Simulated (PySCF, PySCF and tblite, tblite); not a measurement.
**C7H7NO: a path driven as rotation about a bond, and NMR exchange**

Aim: the barrier and rate of rotation about a bond in C7H7NO (`[H]/N=C\c1ccccc1O`), and what it does to NMR lines.

Computed with tblite 0.8.0 (tight binding) and PySCF 2.14.0 (DFT, with response routines of our own); each step states its level. Atoms count from 0 throughout.

### 1 The starting structure

16 atoms, charge 0, multiplicity 1; geometry from: force field or distance geometry start.

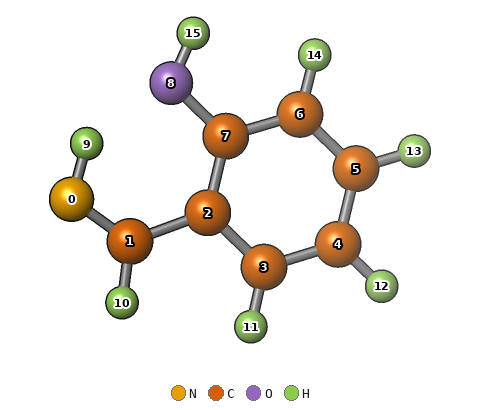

The starting geometry (nitrogen amber, carbon orange, oxygen purple, hydrogen green), atoms numbered.

### 2 GFN2-xTB relaxation, start minimum

Job settings and geometry (Å):

```
{"job": {"xc": "GFN2-xTB", "basis": "xTB", "kind": "relax"}, "charge": 0, "multiplicity": 1}
N     -2.642600     0.814600     1.243200
C     -2.191300     0.149100     0.230500
C     -0.744400    -0.056000    -0.066400
C     -0.446000    -0.806800    -1.212200
C      0.885900    -1.041900    -1.548000
C      1.909300    -0.507800    -0.780200
C      1.615800     0.256600     0.350500
C      0.289400     0.484700     0.711200
O      0.005200     1.224000     1.819900
H     -1.861600     1.191400     1.794900
H     -2.921200    -0.323100    -0.443200
H     -1.238400    -1.240100    -1.819000
H      1.118500    -1.630900    -2.426600
H      2.955300    -0.685600    -1.056900
H      2.427800     0.667600     0.947500
H      0.830800     1.513400     2.243400
```

Command:

```bash
$ OMP_NUM_THREADS=1 python ens_run.py task.json out
```

This one command runs the whole study; its stages follow in the order run.

Log:

```text
step      E/eV     max force
  0    -693.78181    2.080
  1    -693.83728    1.920
  2    -693.87381    0.411
  3    -693.88697    0.325
  4    -693.89866    0.348
  5    -693.90397    0.294
  6    -693.91105    0.254
  7    -693.91728    0.248
  8    -693.92257    0.232
  9    -693.92548    0.163
 10    -693.92720    0.105
 11    -693.92851    0.111
 12    -693.92975    0.105
 13    -693.93077    0.091
 14    -693.93151    0.073
 15    -693.93201    0.062
 16    -693.93236    0.043
 17    -693.93263    0.043
 18    -693.93286    0.043
 19    -693.93307    0.039
 20    -693.93322    0.028
 21    -693.93332    0.023
 22    -693.93338    0.022
 23    -693.93344    0.021
 24    -693.93349    0.015
 25    -693.93351    0.009
 26    -693.93351    0.005
 27    -693.93352    0.004
 28    -693.93352    0.003
 29    -693.93352    0.002
```

Gain 0.152 eV; displacement 0.06 Å root mean square.

### 3 Relaxed scan, rotation

Job settings and geometry (Å):

```
{"job": {"xc": "GFN2-xTB", "basis": "xTB", "coordinate": [["t", [6, 7, 8, 15], 0.5], ["t", [2, 7, 8, 15], 0.5]], "kind": "drive"}, "charge": 0, "multiplicity": 1}
N     -2.701037     0.789216     1.203880
C     -2.159960     0.158357     0.259437
C     -0.742944    -0.046575    -0.061317
C     -0.420076    -0.803969    -1.188109
C      0.888235    -1.041628    -1.557009
C      1.917986    -0.516565    -0.793262
C      1.628159     0.237033     0.327722
C      0.312029     0.479378     0.705429
O      0.041039     1.221557     1.811498
H     -2.051523     1.229737     1.851864
H     -2.843368    -0.318544    -0.442378
H     -1.226796    -1.210867    -1.780717
H      1.107838    -1.631697    -2.433407
H      2.947109    -0.692418    -1.068038
H      2.430377     0.649123     0.927248
H      0.865334     1.506805     2.225747
```

Log:

```text
point  coordinate     E/eV
  0    104.600     -693.91502
  1    119.400     -693.86547
  2    134.300     -693.80538
  3    149.400     -693.74045
  4    164.600     -693.69201
  5    179.900     -693.67639
  6    195.200     -693.68942
  7    210.400     -693.73156
  8    225.400     -693.78464
  9    240.300     -693.83838
 10    255.100     -693.86931
 11    269.800     -693.87166
```

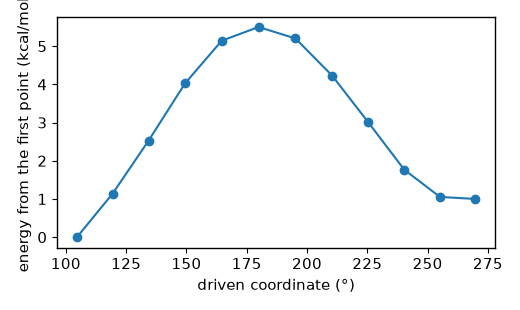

Energy along the scan.

### 4 Nudged elastic band, leg 1

Changed since step 3:

```diff
@@ -1,2 +1,2 @@
-{"job": {"xc": "GFN2-xTB", "basis": "xTB", "coordinate": [["t", [6, 7, 8, 15], 0.5], ["t", [2, 7, 8, 15], 0.5]], "kind": "drive"}, "charge": 0, "multiplicity": 1}
+{"job": {"xc": "GFN2-xTB", "basis": "xTB", "kind": "neb"}, "charge": 0, "multiplicity": 1}
 N     -2.701037     0.789216     1.203880
```

Log:

```text
image   E - E0 / eV
  0       0.0000
  1       0.0289
  2       0.1492
  3       0.2568
  4       0.1782
  5       0.0774
  6       0.0571
```

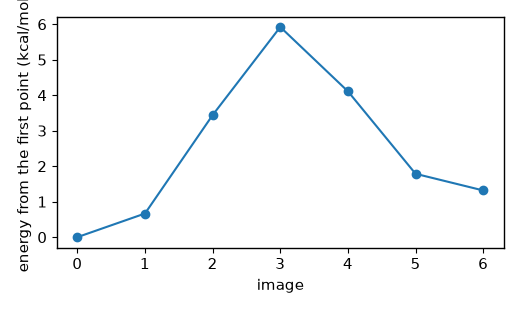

Energy along the band.

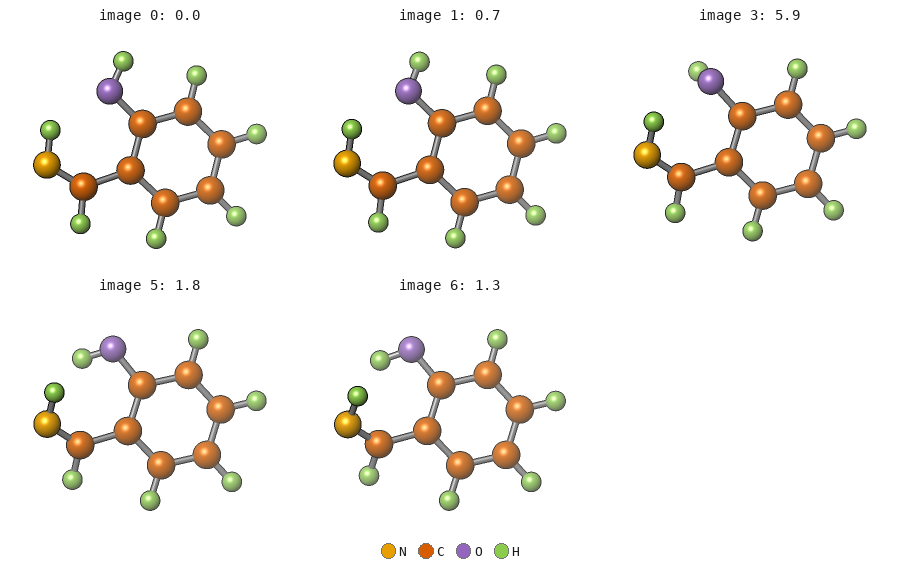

Images along the band, with energies in kcal/mol.

### 5 Saddle search, leg 1

Job settings and geometry (Å):

```
{"job": {"xc": "GFN2-xTB", "basis": "xTB", "kind": "saddle"}, "charge": 0, "multiplicity": 1}
N     -2.608563     0.653663     1.354334
C     -2.098346     0.244250     0.279962
C     -0.691577    -0.020929    -0.053062
C     -0.404409    -0.756798    -1.203712
C      0.894298    -1.057606    -1.560432
C      1.944502    -0.615036    -0.772167
C      1.686649     0.130703     0.362751
C      0.381457     0.429882     0.729790
O      0.167668     1.142889     1.894720
H     -1.940949     0.818087     2.107471
H     -2.796274     0.038077    -0.530916
H     -1.225726    -1.101506    -1.815721
H      1.090961    -1.633630    -2.451918
H      2.963758    -0.846406    -1.042687
H      2.492411     0.486245     0.987629
H      0.144138     2.088113     1.713959
```

Log:

```text
step      E/eV     max force
  0    -693.67676   0.0133
  1    -693.67682   0.0059
  2    -693.67683   0.0000
lowest wavenumbers (cm-1): -410.2 96.7 161.1 231.6 251.8 384.3
```

Point group C1; 1 imaginary mode, 410i cm⁻¹, carried by H15. Steps downhill from it reached both ends.

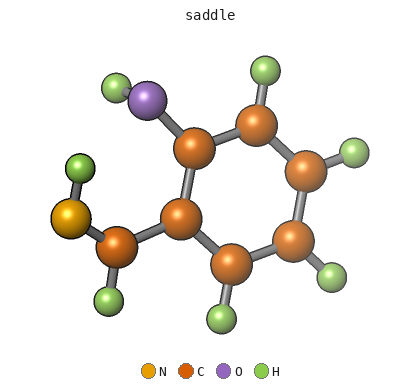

The saddle point.

### 6 Shieldings, start: revPBE/pcSseg-1

Job settings and geometry (Å):

```
{"job": {"kind": "nmr", "xc": "revPBE", "basis": "pcSseg-1", "pop": false}, "charge": 0, "multiplicity": 1}
N     -2.701037     0.789216     1.203880
C     -2.159960     0.158357     0.259437
C     -0.742944    -0.046575    -0.061317
C     -0.420076    -0.803969    -1.188109
C      0.888235    -1.041628    -1.557009
C      1.917986    -0.516565    -0.793262
C      1.628159     0.237033     0.327722
C      0.312029     0.479378     0.705429
O      0.041039     1.221557     1.811498
H     -2.051523     1.229737     1.851864
H     -2.843368    -0.318544    -0.442378
H     -1.226796    -1.210867    -1.780717
H      1.107838    -1.631697    -2.433407
H      2.947109    -0.692418    -1.068038
H      2.430377     0.649123     0.927248
H      0.865334     1.506805     2.225747
```

Log:

```text
coarse grid: 14096 points
cycle   1  E = -400.5557910309  dE =  1.405e+00  |g| = 7.848e-01  |ddm| = 4.162e+00
cycle   2  E = -400.2893658625  dE =  2.664e-01  |g| = 1.370e+00  |ddm| = 2.595e+00
cycle   3  E = -400.6630503602  dE = -3.737e-01  |g| = 3.302e-01  |ddm| = 1.908e+00
cycle   4  E = -400.6889872069  dE = -2.594e-02  |g| = 8.295e-02  |ddm| = 4.232e-01
cycle   5  E = -400.6900953091  dE = -1.108e-03  |g| = 4.620e-02  |ddm| = 1.279e-01
cycle   6  E = -400.6905571381  dE = -4.618e-04  |g| = 9.150e-03  |ddm| = 5.478e-02
cycle   7  E = -400.6905712170  dE = -1.408e-05  |g| = 5.492e-03  |ddm| = 1.466e-02
cycle   8  E = -400.6905794285  dE = -8.211e-06  |g| = 1.323e-03  |ddm| = 6.320e-03
final grid: 138264 points
cycle   9  E = -400.7622397130  dE = -3.139e-05  |g| = 1.788e-02  |ddm| = 7.316e-02
cycle  10  E = -400.7620187866  dE =  2.209e-04  |g| = 3.703e-02  |ddm| = 5.240e-02
cycle  11  E = -400.7623030585  dE = -2.843e-04  |g| = 4.891e-03  |ddm| = 3.635e-02
cycle  12  E = -400.7623090590  dE = -6.000e-06  |g| = 1.132e-03  |ddm| = 6.590e-03
cycle  13  E = -400.7623093256  dE = -2.666e-07  |g| = 4.371e-04  |ddm| = 1.443e-03
cycle  14  E = -400.7623093789  dE = -5.329e-08  |g| = 8.997e-05  |ddm| = 4.998e-04
cycle  15  E = -400.7623093807  dE = -1.727e-09  |g| = 4.106e-05  |ddm| = 1.254e-04
cycle  16  E = -400.7623093811  dE = -4.153e-10  |g| = 1.371e-05  |ddm| = 5.257e-05
converged SCF energy = -400.7623093811

GIAO shielding tensors (ppm)
atom      isotropic    diamagn.    paramagn.     s11        s22        s33       span
  0 N      -98.443     324.922    -423.365   -408.438   -115.560    228.670    637.108
  1 C       17.003     243.593    -226.590    -80.449     36.010     95.448    175.896
  2 C       62.338     261.257    -198.919     -1.305     27.173    161.146    162.452
  3 C       48.819     249.587    -200.768    -44.747     28.899    162.304    207.051
  4 C       60.131     252.637    -192.506    -41.359     49.708    172.044    213.402
  5 C       51.888     252.630    -200.741    -51.599     38.268    168.997    220.596
  6 C       65.698     257.949    -192.251    -16.141     67.755    145.481    161.622
  7 C       23.285     251.779    -228.494    -48.265     10.606    107.514    155.779
  8 O      196.824     389.468    -192.644    136.889    220.696    232.887     95.998
  9 H       19.655      36.414     -16.759      9.814     20.577     28.573     18.760
 10 H       23.244      28.876      -5.632     19.704     23.052     26.975      7.271
 11 H       24.446      32.776      -8.330     21.819     24.116     27.403      5.584
 12 H       24.616      30.593      -5.977     21.729     25.121     26.998      5.269
 13 H       24.476      30.486      -6.010     21.507     24.787     27.134      5.627
 14 H       25.231      32.666      -7.435     22.251     24.898     28.545      6.294
 15 H       27.278      32.918      -5.639     20.582     26.035     35.218     14.636
```

Run time: 42 s. Hardware: 1 thread of Intel Xeon at 2.80GHz, shared host; peak memory 0.7 GiB.

Key values: HOMO -5.46 eV, LUMO -2.02 eV; dipole 4.09 D.

(Part 1 of 2 ends here.)
